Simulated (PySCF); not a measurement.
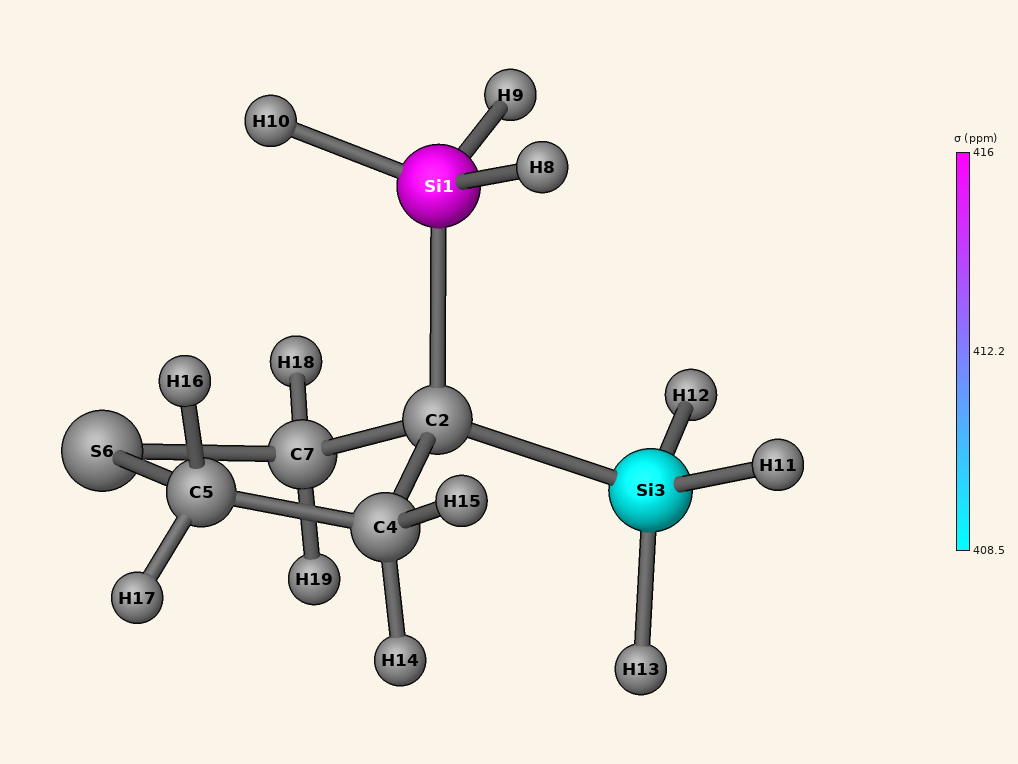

Atoms are coloured by their isotropic NMR shieldings (Si only, the others grey). Computed geometry: GFN2-xTB optimisation. No frequency run is at hand to confirm it as a minimum. Level of theory: GIAO PBE0/pcSseg-1 NMR shielding, non-relativistic, gas phase (PySCF 2.14.0).

Give the isotropic NMR shieldings of the Si atoms atom by atom.

| atom | σ (ppm) |
| --- | --- |
| Si1 | 415.9 |
| Si3 | 408.6 |

The geometry is semi-empirical. Around Si such bond lengths and angles can be off by a tenth of an ångström or more and by several degrees, and values that hang on the shape move with them.

Timing: the PBE0/pcSseg-1 NMR shielding run behind this (19 atoms in its input) took 71 s (wall time) on one thread of Arm Neoverse N1, with a peak memory of 0.87 GiB. The host was shared with other jobs, which can slow a run.
